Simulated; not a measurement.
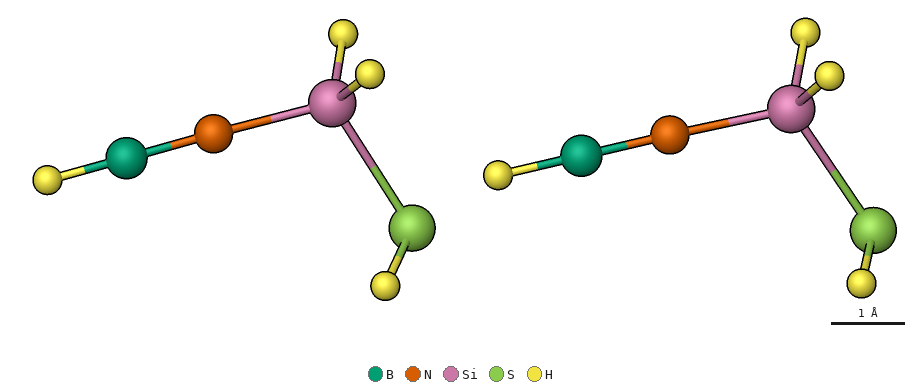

Two geometries of BSiNH$_{4}$S, drawn at one scale. One is the start of a relaxation, the other its converged end. The picture is a ball-and-stick view, seen face on.

Theory: RKS PBE-D4/def2-SVP. Settings: no spin polarisation; force threshold 0.02 eV/Å; at most 50 steps.

Q: Which of the two is the end point?

A: The right one is the relaxed one. The run was meant to prepare an end point of a later path (hydrogen shift) calculation, from a guessed geometry; whether the relaxed structure still is that end point isn't judged here. After 6 geometry steps the energy has fallen by 0.139 eV. Largest force component: 1.1 eV/Å at the start, 0.0039 eV/Å at the end. An H atom moves most after the best rigid fit: 0.24 Å. By element the largest moves are H 0.24 Å, S 0.09 Å, Si 0.08 Å, B 0.08 Å, N 0.06 Å. Among the contacts that change: B–H 1.140 → 1.189 Å, H–Si 1.452 → 1.499 Å, H–S 1.325 → 1.363 Å, N–Si 1.708 → 1.727 Å. Among the angles between lasting bonds that change: H–Si–H 116.4° → 110.8°, N–Si–S 109.3° → 112.7°, S–Si–H 108.1° → 110.6°.

The PBE-D4/def2-SVP relaxation behind this (8 atoms in its input) needed 14 s (wall time) on 2 threads of Intel Xeon Platinum 8488C (Sapphire Rapids), with a peak memory of 0.16 GiB. The host was shared, so the time is rough. The program was a development build.
